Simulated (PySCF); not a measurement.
## BH$_{3}$O$_{2}$ (charge +1): geometry relaxation (part 1 of 3)

The run: geometry relaxation of BH$_{3}$O$_{2}$, charge +1, multiplicity 2. Method and program: HF/3-21G, UHF (PySCF 2.14.0).

The atoms were displaced at random from an optimised geometry. The geometry is that of the parent species in another charge or spin state. Figures and captions count atoms from 1; the log counts them from 0 in places.

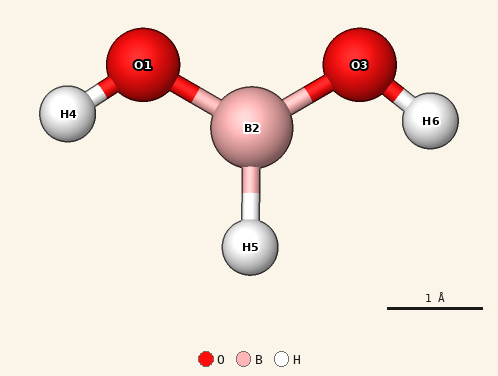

**Figure 1.** The input geometry (ball-and-stick view, seen on its broad side; atoms are numbered from 1 in the order of the input). Bond lengths as drawn: B–H 1.27 Å, B–O 1.32 to 1.33 Å and H–O 0.95 to 0.96 Å.

Input file (input.py)
```python
from pyscf import gto, symm
from pyscf.hessian import thermo
from pyscf.geomopt.geometric_solver import kernel as optimise

system = gto.M(
    atom='''
O     -2.164039    -0.986159    -0.512802
B      0.079032     0.015870    -0.057854
O      1.068257    -0.166504     2.243681
H     -2.803127    -0.819890    -2.199227
H      1.242051     1.111493    -1.846487
H      2.653865     0.666650     2.336406
''',
    max_memory=1860,
    verbose=3,
    spin=1,
    unit='bohr',
    basis='3-21g',
    charge=1,
)

myscf = system.UHF()
myscf.conv_tol = 1e-10
myscf = myscf.newton()
converged, mol_eq = optimise(myscf, maxsteps=80)
print('converged:', converged)
print(mol_eq.tostring())

myscf.reset(mol_eq)
system = mol_eq
myscf.kernel()
etot = myscf.e_tot
print('E(%s) = %.9f' % ('HF', etot))
hess = myscf.Hessian().kernel()
modes = thermo.harmonic_analysis(system, hess)
thermo.dump_normal_mode(system, modes)
symm.geom.TOLERANCE = 1e-3  # for the symmetry number
th = thermo.thermo(myscf, modes['freq_au'], 298.15, 101325)
thermo.dump_thermo(system, th)
```

Hardware: 1 thread of Arm Neoverse V1, 24 GiB of memory available, shared host.

Launch command:
```bash
OMP_NUM_THREADS=1 python input.py
```

The program's output
```
[file] SyntaxWarning: invalid escape sequence '\W'
  S = {(paw_set(r)[0], bool(re.search(r"spin_orbit\W+true|paw_fr", str((r.get("files") or {}).get("input") or "")) or re.search("(?i)spin.orbit\W+(value\W+)?(true|yes)|value\W+spin-orbit", json.dumps(r.get("inputs"), default=str)))) for r in records}

#|     Arguments passed to driver run_optimizer():      |#
customengine              <pyscf.geomopt.geometric_solver.PySCFEngine object>
maxiter                   80
----------------------------------------------------------
Custom engine selected.
Bonds will be generated from interatomic distances less than 1.20 times sum of covalent radii
18 internal coordinates being used (instead of 18 Cartesians)
Internal coordinate system (atoms numbered from 1):
Distance 1-2
Distance 1-4
Distance 2-3
Distance 2-5
Distance 3-6
Angle 2-1-4
Angle 1-2-5
Angle 3-2-5
Angle 2-3-6
Out-of-Plane 2-1-3-5
Dihedral 4-1-2-3
Dihedral 4-1-2-5
Dihedral 1-2-3-6
Dihedral 5-2-3-6
Translation-X 1-6
Translation-Y 1-6
Translation-Z 1-6
Rotation-A 1-6
Rotation-B 1-6
Rotation-C 1-6
<class 'geometric.internal.Distance'> : 5
<class 'geometric.internal.Angle'> : 4
<class 'geometric.internal.OutOfPlane'> : 1
<class 'geometric.internal.Dihedral'> : 4
<class 'geometric.internal.TranslationX'> : 1
<class 'geometric.internal.TranslationY'> : 1
<class 'geometric.internal.TranslationZ'> : 1
<class 'geometric.internal.RotationA'> : 1
<class 'geometric.internal.RotationB'> : 1
<class 'geometric.internal.RotationC'> : 1
> ===== Optimization Info: ====
> Job type: Energy minimization
> Maximum number of optimization cycles: 80
> Initial / maximum trust radius (Angstrom): 0.100 / 0.300
> Convergence Criteria:
> Will converge when all 5 criteria are reached:
>  |Delta-E| < 1.00e-06
>  RMS-Grad  < 3.00e-04
>  Max-Grad  < 4.50e-04
>  RMS-Disp  < 1.20e-03
>  Max-Disp  < 1.80e-03
> === End Optimization Info ===

Geometry optimization cycle 1
Cartesian coordinates (Angstrom)
 Atom        New coordinates             dX        dY        dZ
   O  -1.145160  -0.521853  -0.271363    0.000000  0.000000  0.000000
   B   0.041822   0.008398  -0.030615    0.000000  0.000000  0.000000
   O   0.565297  -0.088110   1.187305    0.000000  0.000000  0.000000
   H  -1.483351  -0.433867  -1.163781    0.000000  0.000000  0.000000
   H   0.657265   0.588177  -0.977119    0.000000  0.000000  0.000000
   H   1.404365   0.352776   1.236373    0.000000  0.000000  0.000000

WARN: HOMO -0.382200565034773 >= LUMO -0.382200565034773

converged SCF energy = -174.863281169845  <S^2> = 0.89406108  2S+1 = 2.1392158
--------------- SecondOrderUHF_Scanner gradients ---------------
         x                y                z
0 O     0.0498844292     0.0311180128    -0.0199411177
1 B    -0.0532773409    -0.0572610599     0.1092445685
2 O     0.0076947929     0.0210278390    -0.0592405707
3 H     0.0216311980     0.0032927990     0.0259115403
4 H     0.0170910834     0.0176688955    -0.0338523504
5 H    -0.0430241626    -0.0158464863    -0.0221220699
----------------------------------------------
cycle 1: E = -174.86328117  dE = -174.863  norm(grad) = 0.177226
Step    0 : Gradient = 7.235e-02/1.344e-01 (rms/max) Energy = -174.8632811698
Hessian Eigenvalues: 2.30000e-02 2.30000e-02 2.83285e-02 ... 5.78817e-01 5.97042e-01 6.14015e-01

Geometry optimization cycle 2
Cartesian coordinates (Angstrom)
 Atom        New coordinates             dX        dY        dZ
   O  -1.131256  -0.517591  -0.260088    0.013904  0.004262  0.011275
   B   0.099198   0.066936  -0.131719    0.057376  0.058538 -0.101104
   O   0.547004  -0.089121   1.166339   -0.018294 -0.001011 -0.020966
   H  -1.587431  -0.498633  -1.124917   -0.104080 -0.064766  0.038864
   H   0.700559   0.627046  -1.039811    0.043294  0.038869 -0.062692
   H   1.412165   0.316885   1.370996    0.007800 -0.035891  0.134624
converged SCF energy = -174.887300256227  <S^2> = 0.86184399  2S+1 = 2.1088803
--------------- SecondOrderUHF_Scanner gradients ---------------
         x                y                z
0 O    -0.0162655115    -0.0078179042    -0.0002085831
1 B     0.0357187954    -0.0090700811     0.0974222128
2 O    -0.0179934191     0.0060846477    -0.0539682103
3 H     0.0070404710     0.0032674041    -0.0004212942
4 H     0.0083126469     0.0111586609    -0.0257892067
5 H    -0.0168129827    -0.0036227275    -0.0170349185
----------------------------------------------
cycle 2: E = -174.887300256  dE = -0.0240191  norm(grad) = 0.126307
Step    1 : Displace = 1.011e-01/1.395e-01 (rms/max) Trust = 1.000e-01 (=) Grad = 5.156e-02/1.042e-01 (rms/max) E (change) = -174.8873002562 (-2.402e-02) Quality = 0.961
Hessian Eigenvalues: 2.29994e-02 2.30011e-02 2.83270e-02 ... 5.62065e-01 5.82588e-01 9.65576e-01

Geometry optimization cycle 3
Cartesian coordinates (Angstrom)
 Atom        New coordinates             dX        dY        dZ
   O  -1.140208  -0.508544  -0.334733   -0.008951  0.009047 -0.074645
   B   0.099440   0.087937  -0.257276    0.000242  0.021001 -0.125557
   O   0.628455  -0.045831   1.169235    0.081451  0.043290  0.002896
   H  -1.725941  -0.552029  -1.134566   -0.138510 -0.053396 -0.009649
   H   0.681236   0.613575  -1.036596   -0.019323 -0.013471  0.003215
   H   1.497256   0.310414   1.574737    0.085091 -0.006471  0.203740
converged SCF energy = -174.906453989935  <S^2> = 0.76270567  2S+1 = 2.0126656
--------------- SecondOrderUHF_Scanner gradients ---------------
         x                y                z
0 O    -0.0456820896    -0.0245014898     0.0034221615
1 B     0.0955137274     0.0429111618     0.0113701123
2 O    -0.0225632442    -0.0018080522    -0.0299739695
3 H    -0.0132725594    -0.0011368534    -0.0159478330
4 H    -0.0292548176    -0.0207140036     0.0230096195
5 H     0.0152589833     0.0052492371     0.0081199092
----------------------------------------------
cycle 3: E = -174.90645399  dE = -0.0191537  norm(grad) = 0.133325
Step    2 : Displace = 1.303e-01/2.217e-01 (rms/max) Trust = 1.414e-01 (+) Grad = 5.443e-02/1.053e-01 (rms/max) E (change) = -174.9064539899 (-1.915e-02) Quality = 0.992
Hessian Eigenvalues: 2.29972e-02 2.30142e-02 2.83609e-02 ... 5.62149e-01 5.84501e-01 1.03427e+00

Geometry optimization cycle 4
Cartesian coordinates (Angstrom)
 Atom        New coordinates             dX        dY        dZ
   O  -1.071154  -0.482095  -0.287083    0.069053  0.026450  0.047651
   B   0.110911   0.136664  -0.373139    0.011470  0.048727 -0.115863
   O   0.576076  -0.063558   1.129386   -0.052379 -0.017727 -0.039849
   H  -1.744745  -0.610626  -0.988653   -0.018804 -0.058597  0.145913
   H   0.768373   0.688804  -1.154009    0.087137  0.075229 -0.117413
   H   1.400778   0.236332   1.654298   -0.096478 -0.074082  0.079561
converged SCF energy = -174.912121477265  <S^2> = 0.75945105  2S+1 = 2.0094288
--------------- SecondOrderUHF_Scanner gradients ---------------
         x                y                z
0 O    -0.0093285997    -0.0128493453     0.0257919106
1 B     0.0386167045     0.0204640516    -0.0038195714
2 O    -0.0334930916    -0.0089151185    -0.0250944209
3 H    -0.0070820912    -0.0011434041    -0.0075648776
4 H    -0.0038261429    -0.0013418396    -0.0018963743
5 H     0.0151132209     0.0037856559     0.0125833336
----------------------------------------------
cycle 4: E = -174.912121477  dE = -0.00566749  norm(grad) = 0.0721302
Step    3 : Displace = 1.301e-01/1.645e-01 (rms/max) Trust = 2.000e-01 (+) Grad = 2.945e-02/4.387e-02 (rms/max) E (change) = -174.9121214773 (-5.667e-03) Quality = 0.710
Hessian Eigenvalues: 2.29590e-02 2.30027e-02 2.83401e-02 ... 5.62325e-01 6.70205e-01 7.75595e-01

Geometry optimization cycle 5
Cartesian coordinates (Angstrom)
 Atom        New coordinates             dX        dY        dZ
   O  -1.136942  -0.493628  -0.342771   -0.065787 -0.011533 -0.055689
   B   0.047468   0.095543  -0.321645   -0.063442 -0.041121  0.051494
   O   0.645613  -0.048520   1.174531    0.069537  0.015038  0.045146
   H  -1.770563  -0.604992  -1.074421   -0.025818  0.005634 -0.085768
   H   0.771371   0.671138  -1.086911    0.002998 -0.017666  0.067098
   H   1.483291   0.285979   1.632016    0.082512  0.049648 -0.022282
converged SCF energy = -174.916580421245  <S^2> = 0.75699927  2S+1 = 2.0069871
--------------- SecondOrderUHF_Scanner gradients ---------------
         x                y                z
0 O    -0.0174286333    -0.0096177264     0.0010410844
1 B     0.0066192503    -0.0017501767     0.0183702063
2 O    -0.0068842370     0.0015966515    -0.0112816919
3 H    -0.0027060867    -0.0004478112    -0.0038222308
4 H     0.0110216747     0.0091973523    -0.0129355151
5 H     0.0093780320     0.0010217105     0.0086281471
----------------------------------------------
cycle 5: E = -174.916580421  dE = -0.00445894  norm(grad) = 0.0389598
Step    4 : Displace = 8.722e-02/9.609e-02 (rms/max) Trust = 2.000e-01 (=) Grad = 1.591e-02/1.993e-02 (rms/max) E (change) = -174.9165804212 (-4.459e-03) Quality = 0.813
Hessian Eigenvalues: 2.27802e-02 2.30194e-02 2.83752e-02 ... 5.58793e-01 6.09085e-01 7.87042e-01

Geometry optimization cycle 6
Cartesian coordinates (Angstrom)
 Atom        New coordinates             dX        dY        dZ
   O  -1.121358  -0.485009  -0.347704    0.015584  0.008618 -0.004933
   B   0.050382   0.087138  -0.330471    0.002914 -0.008405 -0.008826
   O   0.643795  -0.063926   1.175094   -0.001819 -0.015406  0.000563
   H  -1.764299  -0.592714  -1.064599    0.006264  0.012279  0.009822
   H   0.765306   0.653897  -1.054146   -0.006065 -0.017241  0.032764
   H   1.466413   0.306134   1.602627   -0.016878  0.020155 -0.029389
converged SCF energy = -174.918357137481  <S^2> = 0.75656191  2S+1 = 2.0065512
--------------- SecondOrderUHF_Scanner gradients ---------------
         x                y                z
0 O    -0.0018392732    -0.0014172164     0.0003312940
1 B     0.0003678033    -0.0022687272     0.0029978643
2 O    -0.0007276711     0.0043474649    -0.0054297131
3 H     0.0011330742     0.0007263460    -0.0005610326
4 H    -0.0003687752     0.0006560382     0.0000454682
5 H     0.0014348420    -0.0020439055     0.0026161193
----------------------------------------------
cycle 6: E = -174.918357137  dE = -0.00177672  norm(grad) = 0.00919008
Step    5 : Displace = 2.561e-02/3.860e-02 (rms/max) Trust = 2.828e-01 (+) Grad = 3.752e-03/6.994e-03 (rms/max) E (change) = -174.9183571375 (-1.777e-03) Quality = 1.183
Hessian Eigenvalues: 2.11027e-02 2.30025e-02 2.84727e-02 ... 5.58947e-01 6.10485e-01 7.85057e-01

Geometry optimization cycle 7
Cartesian coordinates (Angstrom)
 Atom        New coordinates             dX        dY        dZ
   O  -1.115547  -0.478417  -0.352603    0.005811  0.006593 -0.004898
   B   0.055212   0.085935  -0.334590    0.004829 -0.001204 -0.004119
   O   0.645704  -0.088367   1.177736    0.001909 -0.024441  0.002641
   H  -1.773810  -0.590723  -1.053898   -0.009510  0.001991  0.010701
   H   0.778914   0.649198  -1.044442    0.013608 -0.004699  0.009704
   H   1.449766   0.327894   1.588597   -0.016647  0.021760 -0.014030
converged SCF energy = -174.918780914686  <S^2> = 0.75639034  2S+1 = 2.0063802
--------------- SecondOrderUHF_Scanner gradients ---------------
         x                y                z
0 O     0.0021969360     0.0001047160     0.0005659266
1 B    -0.0004164849    -0.0010732211    -0.0008926283
2 O     0.0000959201     0.0043796435    -0.0009342485
3 H     0.0008506411     0.0004311670    -0.0001765458
4 H    -0.0021581376    -0.0007423623     0.0017615694
5 H    -0.0005688746    -0.0030999431    -0.0003240736
----------------------------------------------
cycle 7: E = -174.918780915  dE = -0.000423777  norm(grad) = 0.0068289
Step    6 : Displace = 1.897e-02/2.944e-02 (rms/max) Trust = 3.000e-01 (+) Grad = 2.788e-03/4.479e-03 (rms/max) E (change) = -174.9187809147 (-4.238e-04) Quality = 1.609
Hessian Eigenvalues: 6.56190e-03 2.30055e-02 2.88615e-02 ... 5.60338e-01 6.30168e-01 9.11002e-01

Geometry optimization cycle 8
Cartesian coordinates (Angstrom)
 Atom        New coordinates             dX        dY        dZ
   O  -1.101290  -0.462476  -0.364098    0.014257  0.015941 -0.011495
   B   0.079094   0.064548  -0.352064    0.023883 -0.021387 -0.017473
   O   0.682690  -0.175743   1.168864    0.036985 -0.087376 -0.008872
   H  -1.810902  -0.565197  -1.012798   -0.037092  0.025525  0.041100
   H   0.825339   0.629103  -1.032136    0.046425 -0.020095  0.012306
   H   1.365307   0.415286   1.573032   -0.084459  0.087392 -0.015566
converged SCF energy = -174.919597808855  <S^2> = 0.75591083  2S+1 = 2.0059021
--------------- SecondOrderUHF_Scanner gradients ---------------
         x                y                z
0 O     0.0080782761     0.0020112976     0.0002718300
1 B    -0.0016682555     0.0017766213    -0.0078551432
2 O    -0.0000802891     0.0015804660     0.0107765146
3 H    -0.0000907132    -0.0001380750     0.0009230984
4 H    -0.0037692168    -0.0013174977     0.0027689533
5 H    -0.0024698015    -0.0039128123    -0.0068852531
----------------------------------------------
cycle 8: E = -174.919597809  dE = -0.000816894  norm(grad) = 0.0186806
Step    7 : Displace = 7.218e-02/1.138e-01 (rms/max) Trust = 3.000e-01 (=) Grad = 7.626e-03/1.089e-02 (rms/max) E (change) = -174.9195978089 (-8.169e-04) Quality = 1.290
Hessian Eigenvalues: 3.19106e-03 2.30319e-02 2.90543e-02 ... 5.59595e-01 6.56478e-01 1.00294e+00
```

Cost: the PySCF run behind this (6 atoms in its input) took 6.6 s of wall time on one thread of Arm Neoverse V1. The machine was shared, so the time is rough.
